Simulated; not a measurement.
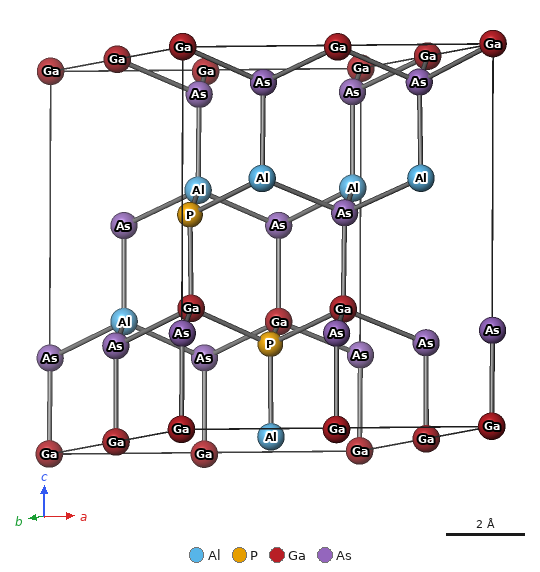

This is the input geometry for a relaxation of solid Al3Ga3As5P (a generated structure, set up in P1) (coarse preliminary run). The picture is a ball-and-stick view of the cell of the calculation, seen from a free direction.

Case: elements placed on the zinc blende lattice at random, relaxed further on a centred mesh.

Method: DFT PBE, scalar-relativistic, plane waves, PAW.

Input
```yaml
crystal:
  lattice:
    - [-5.706714084, -5.6192762791, 0.0332156403]
    - [-0.0332815864, 5.6193422252, 5.7079451694]
    - [-5.7251141093, 5.6708919446, -5.7262133024]
  atoms:
    - { symbol: Al, position: [0.8411970523, 0.1698436819, 0.66079053] }
    - { symbol: Al, position: [0.3301012883, 0.1712278287, 0.6644612066] }
    - { symbol: Al, position: [0.5004209668, 0.4982845511, 0.0089453413] }
    - { symbol: Al, position: [0.8328050192, 0.6663350857, 0.6671377472] }
    - { symbol: Al, position: [0.3310714828, 0.65872255, 0.6650237573] }
    - { symbol: Al, position: [0.1679080466, 0.8321513697, 0.3343715093] }
    - { symbol: P, position: [0.1675148032, 0.3348810933, 0.5814540615] }
    - { symbol: P, position: [0.4979910825, 0.4998821582, 0.2513405323] }
    - { symbol: Ga, position: [0.4991669285, 0.9994596654, 0.99600312] }
    - { symbol: Ga, position: [0.0001839311, 0.0011343736, 0.0006362044] }
    - { symbol: Ga, position: [0.6634974404, 0.3375298025, 0.3312493974] }
    - { symbol: Ga, position: [0.1726652194, 0.3359091708, 0.3370011507] }
    - { symbol: Ga, position: [0.0018944931, 0.5003331079, 0.9998954712] }
    - { symbol: Ga, position: [0.6638017812, 0.8271060645, 0.3301768719] }
    - { symbol: As, position: [0.33257489, 0.1702491709, 0.9153498511] }
    - { symbol: As, position: [0.8340365801, 0.1680899244, 0.9120956649] }
    - { symbol: As, position: [0.6656030945, 0.3340974017, 0.5825121037] }
    - { symbol: As, position: [5.79547e-05, 0.4998346211, 0.2507253104] }
    - { symbol: As, position: [0.3354919552, 0.6633299396, 0.9158630493] }
    - { symbol: As, position: [0.8310624113, 0.6665014594, 0.9185359054] }
    - { symbol: As, position: [0.6655778322, 0.8328839449, 0.5816318962] }
    - { symbol: As, position: [0.1671310042, 0.8337609484, 0.5851409291] }
    - { symbol: As, position: [0.4994545015, 0.0014127836, 0.2474403269] }
    - { symbol: As, position: [0.0016171674, 0.0003581012, 0.2510512154] }
  symmetry: { detect: false }
basis:
  ecutwfc: 420
kpoints:
  mp_grid: { grid: [3, 3, 2] }
hamiltonian:
  xc: pbe
scf:
  occupations: { method: gaussian, width: 0.1 }
  lower_state_search: "off"
output:
  forces: true
  stress: true
  eigenvalues: true
relax:
  adjacent_minimum: "off"
  f_tol: 0.04
  max_steps: 25
  cell: { stress_tol: 0.3 }
```

Run as
```bash
dft run input.yaml --threads 4 --pin off --max-ram 9216MiB --backend cpu --events-out ev --progress --plain --runs-dir out
```

### Predict the outcome.

The energy falls by 1.2 meV per atom in 2 accepted moves (3 points after the start). The largest force component goes from 0.031 to 0.015 eV/Å. Pressure: 0.06 GPa at the start and 0.00 GPa at the end. The SCF was repeated once at an unchanged geometry on a basis and grid sized afresh for the cell, which shifted the energy by less than 0.05 meV per atom at most. The atom that moves furthest relative to the cell is Al3 (0.014 Å along [−2 2 −1]). Largest moves by element: Al 0.014 Å, As 0.011 Å, P 0.011 Å, Ga 0.006 Å. The volume changes by +0.1 %, with a 8.009 → 8.061 Å (+0.6 %), b 8.010 → 8.061 Å (+0.6 %), c 9.886 → 9.856 Å (−0.3 %), α 90.5° → 90.0°, β 89.6° → 90.0°, γ 119.1° → 120.0°. Near-neighbour distances that change, for instance: P8–Ga11 2.404 → 2.412 Å, Ga10–As16 2.468 → 2.476 Å, Al3–As19 2.465 → 2.471 Å, Al6–As24 2.459 → 2.464 Å. The space group stays P1 (No. 1). Cost: 2.8 min on 4 threads of Intel(R) Xeon(R) Processor @ 2.70GHz (shared host), peak memory 2.2 GiB.

Final geometry:

```
Al P Ga As
1.0
    -5.70022   -5.69941    0.00079
    -0.00070    5.69932    5.70002
    -5.69039    5.69028   -5.69037
Al P Ga As
6 2 6 10
Direct
  0.84096 0.17036 0.66041
  0.33011 0.17146 0.66435
  0.49953 0.49926 0.00858
  0.83251 0.66639 0.66694
  0.33040 0.65920 0.66467
  0.16723 0.83314 0.33386
  0.16823 0.33435 0.58207
  0.49828 0.49934 0.25155
  0.49944 0.99995 0.99579
  0.00044 0.00123 0.00027
  0.66308 0.33724 0.33076
  0.17272 0.33645 0.33704
  0.00111 0.50029 0.99983
  0.66339 0.82706 0.33031
  0.33395 0.17052 0.91563
  0.83483 0.16767 0.91203
  0.66594 0.33348 0.58259
  0.00089 0.50003 0.25109
  0.33489 0.66351 0.91590
  0.83068 0.66551 0.91881
  0.66594 0.83243 0.58223
  0.16735 0.83367 0.58516
  0.49945 0.00010 0.24761
  0.00148 0.00067 0.25134
```

The end point in the same view:

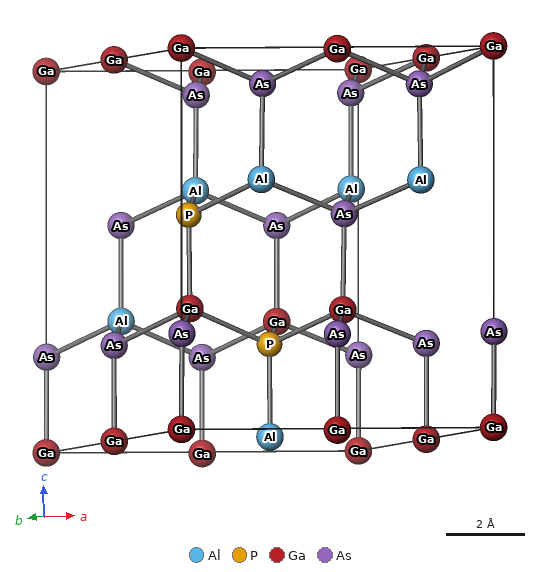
